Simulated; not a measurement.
**The alpha-Ga2S3 ferroelectric layer bilayer (AB) between two gates**

How do the bands of the alpha-Ga2S3 ferroelectric layer bilayer (AB) follow a displacement field between two gates?

Method: plane-wave DFT, PBE-D3(BJ), built-in PAW.

## 1. Starting point

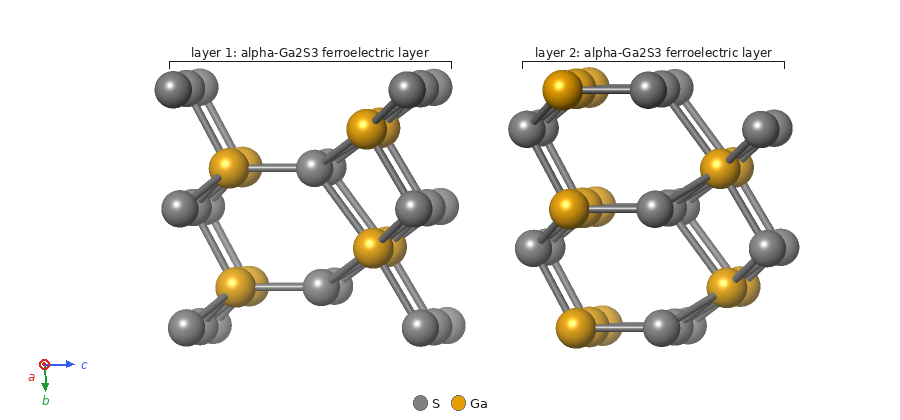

The starting structure, seen from the side, with the c axis across the page (sulfur grey, gallium orange). 2×2×1 cells are drawn. Bonds to atoms that aren't drawn are left out. Some periodic images of atoms are drawn too.

The cell holds 10 atoms: 6 S and 4 Ga. Cell: a = 3.650 Å, b = 3.650 Å, c = 61.809 Å, α = 90.0°, β = 90.0°, γ = 120.0°. Regions: layer 1: alpha-Ga2S3 ferroelectric layer, 5 atoms (3 S and 2 Ga); layer 2: alpha-Ga2S3 ferroelectric layer, 5 atoms (3 S and 2 Ga). Vacuum lies along c.

## 2. Relaxing the slab

The starting cell is a guess, so the in-plane lattice and the atoms are relaxed first, with the slab cut off from its images along the normal.

The input, input.yaml:

```yaml
crystal:
  lattice:
    - [3.65, 0.0, 0.0]
    - [-1.825, 3.1609927238, 0.0]
    - [0.0, 0.0, 61.8085709706]
  atoms:
    - { symbol: S, position: [0.0, 0.0, 0.3753524735] }
    - { symbol: Ga, position: [0.3333333333, 0.6666666667, 0.3935943549] }
    - { symbol: S, position: [0.3333333333, 0.6666666667, 0.430320653] }
    - { symbol: Ga, position: [0.6666666667, 0.3333333333, 0.4555077887] }
    - { symbol: S, position: [0.0, 0.0, 0.4757315211] }
    - { symbol: S, position: [0.6666666667, 0.3333333333, 0.5242684789] }
    - { symbol: Ga, position: [0.0, 0.0, 0.5425103602] }
    - { symbol: S, position: [0.0, 0.0, 0.5792366583] }
    - { symbol: Ga, position: [0.3333333333, 0.6666666667, 0.604423794] }
    - { symbol: S, position: [0.6666666667, 0.3333333333, 0.6246475265] }
  periodic: [true, true, false]
kpoints:
  mp_grid: { grid: [12, 12, 1] }
hamiltonian:
  xc: pbe
  dispersion: d3bj
scf:
  occupations: { method: fermi_dirac, width: 0.05 }
  convergence: { dr2_threshold: 1.0e-09 }
relax:
  f_tol: 0.004
  max_steps: 90
  cell: {}
output:
  write_potential: true
  write_density: true
  volumetric_format: npy
```

Run with:

```bash
> dft run input.yaml --threads 4 --pin off --max-ram 6144MiB --backend cpu --events-out ev --progress --plain --runs-dir out
```

Numbers of over 12 decimals in the logs are rounded to 6 here.

The log of the run:

```text
Warning: relax.cell: scf.convergence.dr2_threshold = 1e-9 eV is looser than the 1.54895756315e-10 eV advised for a relaxation that steers and ends on the stress (1e-10 eV for each atom of the cell: 10, times the square of relax.cell.stress_2d_tol = 0.05 N/m over 25.4 Å (the atoms' height at the walk's start and 5 Å past either face), 1.968e-2 GPa, over a crystal's default 0.05). What an SCF threshold leaves in a stress goes as its square root, and in the free energy as the threshold itself, and one threshold admits the most on a small cell: [figures from the program's tests cut] Set scf.convergence.dr2_threshold to 1.54895756315e-10 eV or tighter. [rest of the remark cut]
Engine: dft, x86_64-unknown-linux-gnu
Pseudopotentials: kind: paw
Pseudopotential: S, paw, valence charge 6, recommended cutoff 420 eV (normal), S.paw
Pseudopotential: Ga, paw, valence charge 13, recommended cutoff 420 eV (normal), Ga.paw
Functional definition: PBE
  parameter kappa = 0.804
  parameter beta = 0.066725
  exchange = pbe_x(kappa = kappa, mu = beta*pi^2/3)
  correlation = pbe_c(beta = beta)
Crystal: 10 atoms, lattice volume = 713.124 Å³
Basis set: ecut = 420 eV, 13731 PW (Γ), exchange–correlation on 50×50×864 points (8 copies of the dense FFT grid, shifted against one another)
Bands: 54, of which v1, the nominal top of the filled ones, is band 44 counted from 1 (43 counted from 0)
Symmetry: 6 space group operations
Space group: P3m1 (ITA 156), of the structure as read, at distance tolerance 8.9e-5 Å
k-points: 19 of 144 (time reversal used)
Non-local potential: S, projectors of the file, l = 0: 2, l = 1: 2, l = 2: 2
Non-local potential: Ga, projectors of the file, l = 0: 2, l = 1: 2, l = 2: 3, l = 3: 1
PAW form: soft (Blöchl's): semilocal exchange-correlation on the pseudo side does not see the compensation charge
PAW one-centre angular grid: S, 110 points (default); XC on 64 Gauss nodes
PAW one-centre angular grid: Ga, 590 points (default); XC on 64 Gauss nodes
Initial density: superposition of atomic densities (neutral atoms: chi_scale 0, normalization atom), corrected by the library's trained network
Initial wavefunctions: pseudopotential atomic-orbital guess
Functional: x = pbe(κ = 0.804, μ = 0.219515), c = pbe(β = 0.066725)
SCF iter   1: F=—  HF=-20552.852334 eV  |F-HF|=—  |Δ(HF+E_count)|=         —  Δρ=1.19e-3  dr2=5.49e-1  ethr=1.77e-3  ⟨swp⟩=12.5  Hψ=6331  notcnv=0  defer=19
preconditioner: auto → Resta (q_TF=auto, 1.925 Å⁻¹)  ε∞=1.9  [insulator: Δε(μ)=1.468 eV  Ē_g=13.481 eV  σ=0.050 eV  W_gap=1.00  n_scr=36 (ndim 8)  ℏωp=13.0 eV  f_vac=0.694  D(μ)=0.00/eV (n_scr^D=0)  ε∞_Penn≈1.9  vacuum switching on, ρ_ref=1.3e-2 e/Å³]
SCF iter   2: F=—  HF=-20553.961772 eV  |F-HF|=—  |Δ(HF+E_count)|=    1.11e0  Δρ=1.94e-2  dr2=2.89e2  ethr=6.24e-4  ⟨swp⟩=5.2  Hψ=1820  notcnv=0  defer=62  recentre
preconditioner: auto → LDOS  [metal: Δε(μ)=0.011 eV  Ē_g=13.038 eV  σ=0.050 eV  W_gap=0.05  n_scr=36 (ndim 8)  ℏωp=13.0 eV  f_vac=0.694  D(μ)=8.14/eV (n_scr^D=28)  β→1.0]
SCF iter   3: F=—  HF=-20552.841510 eV  |F-HF|=—  |Δ(HF+E_count)|=    1.12e0  Δρ=8.75e-4  dr2=4.57e-1  ethr=6.24e-4  ⟨swp⟩=4.4  Hψ=1772  notcnv=0  defer=39
SCF iter   4: F=—  HF=-20552.831178 eV  |F-HF|=—  |Δ(HF+E_count)|=   1.03e-2  Δρ=7.57e-4  dr2=3.81e-1  ethr=5.19e-4  ⟨swp⟩=1.5  Hψ=1244  notcnv=0  defer=47
SCF iter   5: F=—  HF=-20552.824036 eV  |F-HF|=—  |Δ(HF+E_count)|=   7.14e-3  Δρ=6.39e-4  dr2=3.23e-1  ethr=4.33e-4  ⟨swp⟩=1.6  Hψ=991  notcnv=0  defer=49
SCF iter   6: F=—  HF=-20552.815369 eV  |F-HF|=—  |Δ(HF+E_count)|=   8.67e-3  Δρ=5.94e-4  dr2=2.61e-1  ethr=3.67e-4  ⟨swp⟩=1.6  Hψ=1050  notcnv=0  defer=50
SCF iter   7: F=—  HF=-20552.806118 eV  |F-HF|=—  |Δ(HF+E_count)|=   9.25e-3  Δρ=5.27e-4  dr2=1.97e-1  ethr=2.97e-4  ⟨swp⟩=2.2  Hψ=1325  notcnv=0  defer=66
SCF iter   8: F=—  HF=-20552.795720 eV  |F-HF|=—  |Δ(HF+E_count)|=   1.04e-2  Δρ=4.31e-4  dr2=1.25e-1  ethr=2.24e-4  ⟨swp⟩=2.1  Hψ=1049  notcnv=0  defer=71
SCF iter   9: F=—  HF=-20552.786246 eV  |F-HF|=—  |Δ(HF+E_count)|=   9.47e-3  Δρ=3.46e-4  dr2=6.06e-2  ethr=1.42e-4  ⟨swp⟩=2.4  Hψ=1268  notcnv=0  defer=65
SCF iter  10: F=—  HF=-20552.779206 eV  |F-HF|=—  |Δ(HF+E_count)|=   7.04e-3  Δρ=3.98e-4  dr2=4.17e-2  ethr=6.89e-5  ⟨swp⟩=3.5  Hψ=1603  notcnv=0  defer=70
SCF iter  11: F=—  HF=-20552.777824 eV  |F-HF|=—  |Δ(HF+E_count)|=   1.38e-3  Δρ=1.62e-4  dr2=2.71e-3  ethr=4.73e-5  ⟨swp⟩=2.0  Hψ=1196  notcnv=0  defer=67
SCF iter  12: F=—  HF=-20552.777882 eV  |F-HF|=—  |Δ(HF+E_count)|=   5.81e-5  Δρ=1.43e-4  dr2=4.90e-3  ethr=3.09e-6  ⟨swp⟩=2.6  Hψ=1440  notcnv=0  defer=67
SCF iter  13: F=—  HF=-20552.777812 eV  |F-HF|=—  |Δ(HF+E_count)|=   6.99e-5  Δρ=1.03e-4  dr2=3.43e-3  ethr=3.09e-6  ⟨swp⟩=1.3  Hψ=986  notcnv=0  defer=67
SCF iter  14: F=—  HF=-20552.777679 eV  |F-HF|=—  |Δ(HF+E_count)|=   1.33e-4  Δρ=4.09e-5  dr2=6.47e-4  ethr=3.09e-6  ⟨swp⟩=1.2  Hψ=965  notcnv=0  defer=67
SCF iter  15: F=—  HF=-20552.777651 eV  |F-HF|=—  |Δ(HF+E_count)|=   2.84e-5  Δρ=1.20e-5  dr2=4.69e-5  ethr=7.35e-7  ⟨swp⟩=2.0  Hψ=1166  notcnv=0  defer=67
SCF iter  16: F=—  HF=-20552.777622 eV  |F-HF|=—  |Δ(HF+E_count)|=   2.83e-5  Δρ=1.59e-5  dr2=1.16e-4  ethr=5.33e-8  ⟨swp⟩=2.8  Hψ=1346  notcnv=0  defer=67
SCF iter  17: F=—  HF=-20552.777616 eV  |F-HF|=—  |Δ(HF+E_count)|=   6.36e-6  Δρ=9.06e-6  dr2=3.39e-5  ethr=5.33e-8  ⟨swp⟩=1.2  Hψ=958  notcnv=0  defer=67
SCF iter  18: F=—  HF=-20552.777618 eV  |F-HF|=—  |Δ(HF+E_count)|=   1.52e-6  Δρ=2.68e-6  dr2=1.26e-6  ethr=3.86e-8  ⟨swp⟩=1.9  Hψ=986  notcnv=0  defer=67
SCF iter  19: F=—  HF=-20552.777767 eV  |F-HF|=—  |Δ(HF+E_count)|=   1.50e-4  Δρ=1.60e-6  dr2=8.74e-8  ethr=1.43e-9  ⟨swp⟩=2.6  Hψ=1403  notcnv=0  defer=67
SCF iter  20: F=—  HF=-20552.777767 eV  |F-HF|=—  |Δ(HF+E_count)|=   2.32e-9  Δρ=6.34e-7  dr2=1.01e-8  ethr=9.94e-11  ⟨swp⟩=2.8  Hψ=1688  notcnv=0  defer=67
SCF iter  21: F=—  HF=-20552.777767 eV  |F-HF|=—  |Δ(HF+E_count)|=   4.22e-9  Δρ=3.25e-7  dr2=3.33e-9  ethr=1.15e-11  ⟨swp⟩=2.9  Hψ=1941  notcnv=0  defer=67
SCF iter  22: F=-20552.777767 eV  HF=-20552.777767 eV  |F-HF|=8.80e-10  |Δ(HF+E_count)|=  6.04e-10  Δρ=1.05e-7  dr2=5.12e-10  ethr=1.14e-12  ⟨swp⟩=8.4  Hψ=8050  notcnv=0
SCF 1 converged in 22 iterations: F = -20552.777767 eV  dr2 = 5.12e-10
  greatest PAW one-centre occupation: 0.996 electrons in one spin orbital (limit 2), on the Ga atom at site 3 (counted from 0), in its partial waves of l = 2
[...]
SCF iter  11: F=—  HF=-20553.073102 eV  |F-HF|=—  |Δ(HF+E_count)|=  7.97e-10  Δρ=2.35e-7  dr2=3.39e-9  ethr=1.67e-11  ⟨swp⟩=2.7  Hψ=1579  notcnv=0  defer=62
SCF iter  12: F=—  HF=-20553.073102 eV  |F-HF|=—  |Δ(HF+E_count)|=  9.53e-10  Δρ=9.62e-8  dr2=2.03e-9  ethr=1.14e-12  ⟨swp⟩=10.5  Hψ=7813  notcnv=0
SCF iter  13: F=-20553.073102 eV  HF=-20553.073102 eV  |F-HF|=1.24e-10  |Δ(HF+E_count)|=  4.73e-10  Δρ=6.62e-8  dr2=4.59e-10  ethr=1.14e-12  ⟨swp⟩=8.1  Hψ=6912  notcnv=0
SCF 3 converged in 13 iterations: F = -20553.073102 eV  dr2 = 4.59e-10
relax step   3: F+E_penalty+E_count = -20553.07310239 eV  Δ(F+E_penalty+E_count) = -6.401e-2 eV  max|allowed force component| = 1.444e-1 eV/Å  Δτ_max = 0.1420 Å  P = -0.849 N/m  Ω = 700.178 Å³  energy of the carried Pulay correction = +7.245e-4 eV  fix = [c, alpha, beta]  reactions: c +0.000 N/m  (13 SCF iters, accepted)
[...]
relax step   4: F+E_penalty+E_count = -20553.07668039 eV  Δ(F+E_penalty+E_count) = -3.578e-3 eV  max|allowed force component| = 3.662e-2 eV/Å  Δτ_max = 0.0189 Å  P = -0.032 N/m  Ω = 695.892 Å³  energy of the carried Pulay correction = +9.672e-4 eV  fix = [c, alpha, beta]  reactions: c -0.000 N/m  (11 SCF iters, accepted)
[...]
relax step   5: F+E_penalty+E_count = -20553.07674112 eV  Δ(F+E_penalty+E_count) = -6.073e-5 eV  max|allowed force component| = 4.121e-2 eV/Å  Δτ_max = 0.0157 Å  P = -0.012 N/m  Ω = 695.115 Å³  energy of the carried Pulay correction = +1.011e-3 eV  fix = [c, alpha, beta]  reactions: c -0.000 N/m  (11 SCF iters, accepted)
[...]
relax step   6: F+E_penalty+E_count = -20553.07691939 eV  Δ(F+E_penalty+E_count) = -1.783e-4 eV  max|allowed force component| = 1.618e-3 eV/Å  Δτ_max = 0.0027 Å  P = -0.002 N/m  Ω = 695.408 Å³  energy of the carried Pulay correction = +9.948e-4 eV  fix = [c, alpha, beta]  reactions: c -0.000 N/m  (10 SCF iters, accepted)
Initial wavefunctions: pseudopotential atomic-orbital guess (no wavefunctions were taken with the density)
iter 1 solved again at ethr=1.67e-7 eV; its pass at ethr=3.10e-3 eV (dr2=1.47e-4 eV) is discarded
SCF iter   1: F=—  HF=-20553.075861 eV  |F-HF|=—  |Δ(HF+E_count)|=         —  Δρ=1.48e-5  dr2=5.20e-7  ethr=1.67e-7  ⟨swp⟩=5.6  Hψ=11332  notcnv=0
preconditioner: auto → LDOS  [insulator: Δε(μ)=0.422 eV  Ē_g=13.628 eV  σ=0.050 eV  W_gap=0.97  n_scr=38 (ndim 8)  ℏωp=13.2 eV  f_vac=0.701  D(μ)=0.05/eV (n_scr^D=2)  ε∞_Penn≈1.9  β→1.0]
SCF iter   2: F=—  HF=-20553.075874 eV  |F-HF|=—  |Δ(HF+E_count)|=   1.27e-5  Δρ=1.19e-5  dr2=4.62e-7  ethr=5.91e-10  ⟨swp⟩=3.5  Hψ=2794  notcnv=0
SCF iter   3: F=—  HF=-20553.075874 eV  |F-HF|=—  |Δ(HF+E_count)|=   4.62e-7  Δρ=6.25e-6  dr2=2.16e-7  ethr=5.25e-10  ⟨swp⟩=2.0  Hψ=1862  notcnv=0
SCF iter   4: F=—  HF=-20553.075873 eV  |F-HF|=—  |Δ(HF+E_count)|=   2.04e-7  Δρ=1.97e-6  dr2=2.51e-8  ethr=2.46e-10  ⟨swp⟩=3.6  Hψ=2414  notcnv=0
SCF iter   5: F=—  HF=-20553.075873 eV  |F-HF|=—  |Δ(HF+E_count)|=   1.92e-8  Δρ=3.45e-7  dr2=3.25e-9  ethr=2.86e-11  ⟨swp⟩=2.5  Hψ=2165  notcnv=0
SCF iter   6: F=-20553.075873 eV  HF=-20553.075873 eV  |F-HF|=2.91e-11  |Δ(HF+E_count)|=  4.69e-10  Δρ=1.17e-7  dr2=6.57e-10  ethr=1.14e-12  ⟨swp⟩=16.9  Hψ=9114  notcnv=0
SCF 7 converged in 6 iterations: F = -20553.075873 eV  dr2 = 6.57e-10
relax step   7: F+E_penalty+E_count = -20553.07587336 eV  Δ(F+E_penalty+E_count) = +1.046e-3 eV  max|allowed force component| = 1.643e-3 eV/Å  Δτ_max = 0.0000 Å  P = +0.002 N/m  Ω = 695.408 Å³  fix = [c, alpha, beta]  reactions: c +0.000 N/m  stress off target by 1.62e-3 N/m on what of the cell is left free  SCF on the basis re-selected at this cell (its energy is not comparable with the rows above)  (6 SCF iters)
basis re-selected at this cell: Δ(F+E_penalty+E_count) = +1.046e-3 eV, ΔP = +0.004 N/m vs the last step (what re-selecting the basis moved, of the pressure what is left beyond the Pulay correction that the steps carried, after the strain that the cell walked since its last selection, with what the two solves' SCF thresholds leave and, on support functions, any second-order correction that the steps lacked; it is no m [...]
WARN: The output density's exchange-correlation potential varies sharply where the density is thin. Do not read a vacuum level from v_tot or v_xc, or from such a field of the output density. On a cell that repeats whose density bears no net charge and no dipole along the vacuum's axis use v_es (v_loc + v_h of the components); under efield.dipole_correction with no amplitude use v_es + v_field, which holds any externa [...]
SCF converged after 6 iterations
Free energy (F): -20553.075873 eV
Harris-Foulkes:  -20553.075873 eV  (|F-HF|=2.91e-11)
Internal energy: -20553.075102 eV  (E = F + TS)
E sigma→0 (E₀):  -20553.075488 eV
Entropy (-TS):   -0.000771 eV (-0.077 meV/atom)
Fermi energy:    -5.151894 eV
--- Per-component energies (eV) ---
  E_band       = -1372.011567
  E_kinetic    = 1102.923866
  E_local      = -612951.928707  (includes V_loc(G=0)·N_el)
  E_nonlocal   = 1882.255374
  E_hartree    = 305523.076556
  E_xc         = -855.565084
  E_vxc        = -752.611423  (∫ρ·V_xc dr)
  E_paw        = -11571.391518  (= ΣΔE_a)
  E_vpaw       = -1698.798477  (= ΣTr[D̂ρ^β])
  E_aug_tail   = -0.000421  (compensation charges beyond the density's cutoff)
  E_ewald      = 296320.230972
  E_disp       = -2.676141  (pairwise vdW)
  E_smearing   = -0.000771  (= −TS)
  E_closure    = -0.000000  (closes the sum)
  Σ components = -20553.075873   (vs F -20553.075873, Δ=0.00e0)
--- Forces (eV/Å), atoms counted from 1 ---
  atom   1  S      0.00000000     0.00000000     0.00047808
  atom   2  Ga    -0.00000000    -0.00000000    -0.00100317
  atom   3  S      0.00000000     0.00000000    -0.00047166
  atom   4  Ga     0.00000000     0.00000000     0.00156073
  atom   5  S      0.00000000    -0.00000000    -0.00106035
  atom   6  S      0.00000000     0.00000000     0.00046283
  atom   7  Ga     0.00000000    -0.00000000    -0.00100694
  atom   8  S      0.00000000     0.00000000     0.00007051
  atom   9  Ga    -0.00000000     0.00000000     0.00164324
  atom  10  S      0.00000000    -0.00000000    -0.00066948
  max |Σ_I F_I| component: 3.79e-6 eV/Å
--- 2D stress c σ (N/m, compression-positive) ---
        0.001618       0.000000       0.000000
        0.000000       0.001618       0.000000
        0.000000       0.000000       0.000000
  P = ½ c Tr σ = 0.0016 N/m
--- Band table (eV; the first three rows and the last of 19) ---
  k-point 0: bands = [... 40 lower, -5.6974, -5.6974, -5.5857, -5.5857, -4.9665, -3.7722, -3.3206, -2.3307, ... 6 higher]
  k-point 1: bands = [... 40 lower, -6.2444, -5.9974, -5.7540, -5.4320, -4.5859, -3.4058, -3.0366, -2.1782, ... 6 higher]
  k-point 2: bands = [... 40 lower, -6.4948, -6.4211, -6.1674, -5.3885, -4.0967, -3.2525, -2.7096, -2.4382, ... 6 higher]
  k-point 18: bands = [... 40 lower, -7.8717, -7.3954, -7.1315, -5.7999, -4.2174, -3.4919, -2.8631, -2.0790, ... 6 higher]
  the weakly bound empty levels are not read free of the cell's end (no_gap_told)
--- Relaxed structure (6 steps of the walk, 6 accepted, 1 SCFs on fresh bases) ---
  F+E_penalty+E_count = -20553.07587336 eV   max|allowed force component| = 1.643e-3 eV/Å   (the final SCF, on the basis selected at the relaxed cell)
  cell:  # Å, volume = 695.4083 Å³
    - [3.604378, 0, 0]
    - [-1.802189, 3.121482, 0]
    - [0, 0, 61.8085709706]
  atoms:
    - { symbol: S, position: [0, 0, 0.378921] }
    - { symbol: Ga, position: [0.333333, 0.666667, 0.396082] }
    - { symbol: S, position: [0.333333, 0.666667, 0.431723] }
    - { symbol: Ga, position: [0.666667, 0.333333, 0.456514] }
    - { symbol: S, position: [0, 0, 0.475009] }
    - { symbol: S, position: [0.666667, 0.333333, 0.524802] }
    - { symbol: Ga, position: [0, 0, 0.541866] }
    - { symbol: S, position: [0, 0, 0.577499] }
    - { symbol: Ga, position: [0.333333, 0.666667, 0.602310] }
    - { symbol: S, position: [0.666667, 0.333333, 0.620868] }
```

Run time: 1.9 min. Hardware: 4 threads of Intel Xeon Platinum 8488C (Sapphire Rapids), shared host; peak memory 1.6 GiB; 7.6 min of CPU time.

Step by step:

```csv
step,energy less that of the first step (eV),largest force component (eV/Å),volume (Å³)
1,0.0000,1.0776,713.12
2,-0.2313,0.5662,712.87
3,-0.2953,0.1444,700.18
4,-0.2989,0.0366,695.89
5,-0.2990,0.0412,695.11
6,-0.2992,0.0016,695.41
7*,-0.2981,0.0016,695.41
```

Relaxation steps marked * repeat the geometry before them on a plane-wave basis chosen anew for their cell, so energy and pressure can jump there.

The run keeps the 6 symmetry operations that it works with, so distortions that break them were not tested.

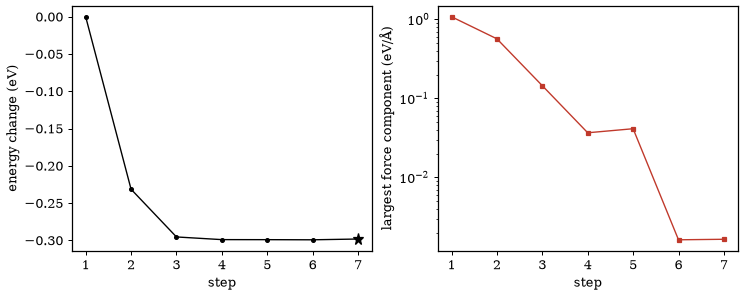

Energy and largest force along the relaxation. Stars mark steps on a basis chosen anew.

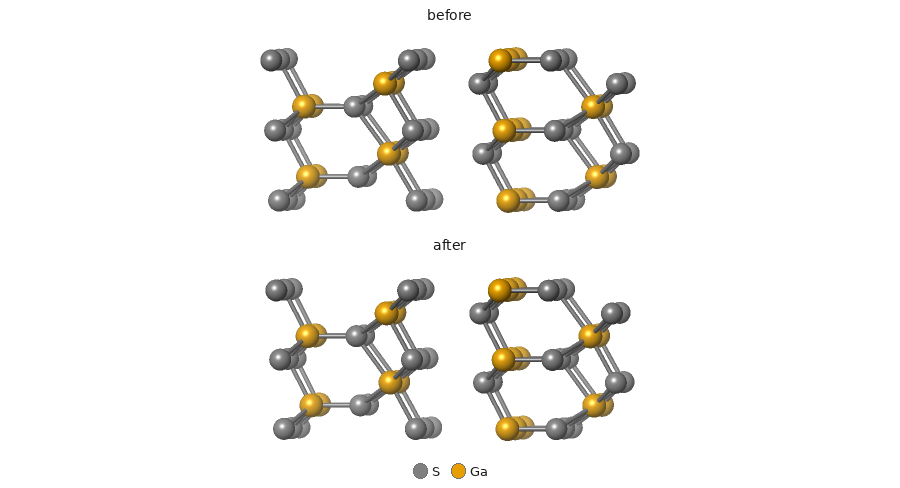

Before and after, at one scale. Bonds to atoms that aren't drawn are left out.

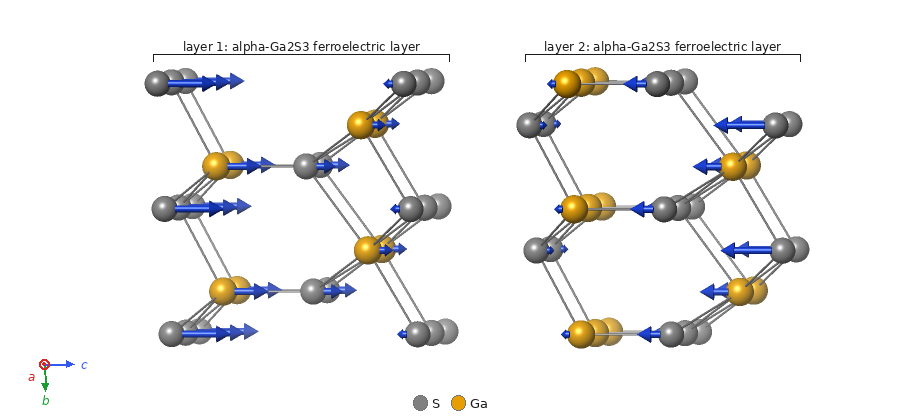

Displacements in the relaxation, exaggerated, measured against the changing cell; the longest in the cell stands for 0.23 Å. Bonds to atoms that aren't drawn are left out. 2×2×1 cells are drawn. Some periodic images of atoms are drawn too.

```
cell as run  before  after  change
      a (Å)   3.650  3.604  -1.2 %
      b (Å)   3.650  3.604  -1.2 %
```

The atoms that moved most (Å, along periodic axes as changes of fractional coordinates times the final cell, across vacuum about the mean position):

| atom | dx | dy | dz | length |
| --- | --- | --- | --- | --- |
| S10 | 0.000 | 0.000 | -0.234 | 0.234 |
| S1 | 0.000 | 0.000 | 0.221 | 0.221 |
| Ga2 | 0.000 | 0.000 | 0.154 | 0.154 |
| Ga9 | 0.000 | 0.000 | -0.131 | 0.131 |
| S8 | 0.000 | 0.000 | -0.107 | 0.107 |
| S3 | 0.000 | 0.000 | 0.087 | 0.087 |
| Ga4 | 0.000 | 0.000 | 0.062 | 0.062 |
| S5 | 0.000 | 0.000 | -0.045 | 0.045 |

This step gave:

| Property | Result |
| --- | --- |
| energy at zero smearing | -20553.0755 eV |

The lattice constant a goes from 3.650 to 3.604 Å.

(Continued in part 2 of 3.)

[Logs are printed without paths, hosts, clocks, repeated set-up lines and the standing remarks that a program may print on its own settings, such as how far it seeks lower states.]

[Hosts, paths, dates, database ids (printed as entryN), source tags and the programs' standing remarks are cut or masked in the printed files.]

[Maps of the electrostatic potential energy from the program leave out the sawtooth potential of an applied field or a dipole correction, so their vacuum need not be flat; planar profiles and work functions include it.]
